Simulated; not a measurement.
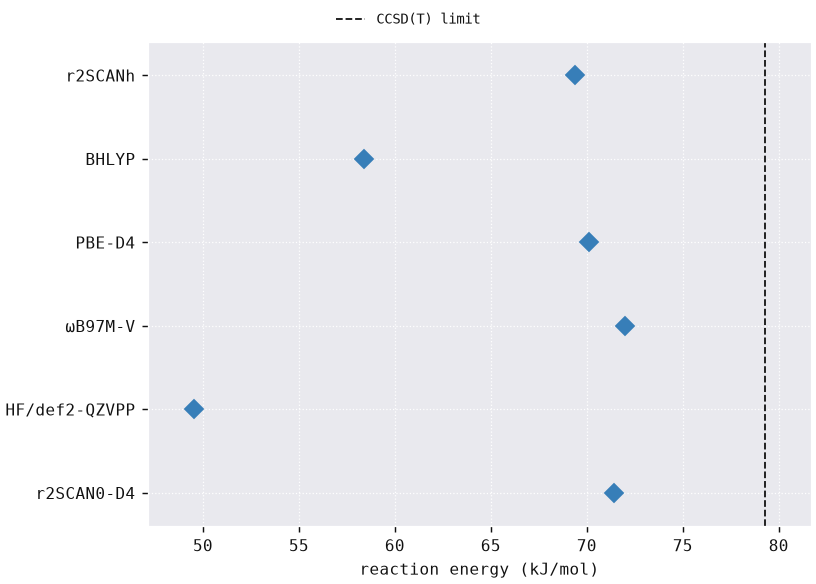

Electronic reaction energy of C₃H₆I₂ (CC(I)CI) + ZnNH₃O ([NH2][Zn][OH]) → CH₅NOZn (C[O][Zn][NH2]) + C₂H₄I₂ (ICCI) (SMILES in brackets) at several levels (functionals in def2-TZVPP unless a basis is named), isolated molecules at PBE0-D4 triple-zeta geometries, minima by their frequencies, no zero-point or thermal terms. The line is frozen-core CCSD(T) at the basis limit (MP2 extrapolated from triple and quadruple zeta, plus CCSD(T) less MP2 in a smaller set). Choice of cores on heavy atoms: Zn/Cu 3s3p. No dispersion term is added to r2SCANh and BHLYP. Core potentials past Kr. The limit lies 4.4 kJ/mol from CCSD(T)/def2-TZVPP, so the line itself is uncertain by a part of that.

Question: What range do the values span, the line included?

Answer: From 49.5 kJ/mol (HF/def2-QZVPP) to 79.3 kJ/mol (CCSD(T) limit).

Question: Give the values.

Answer:
| level | kJ/mol | less CCSD(T) limit |
| --- | --- | --- |
| r2SCANh | 69.4 | −9.9 |
| BHLYP | 58.4 | −20.9 |
| PBE-D4 | 70.1 | −9.2 |
| ωB97M-V | 72.0 | −7.3 |
| HF/def2-QZVPP | 49.5 | −29.8 |
| r2SCAN0-D4 | 71.4 | −7.9 |
| CCSD(T) limit | 79.3 | 0.0 |

Note: no scalar relativity up to krypton; outer-core shells are correlated without core-valence functions, which makes the correlated values less sure; spin-orbit coupling is left out, and with I it can shift these values; one conformer of each flexible molecule.
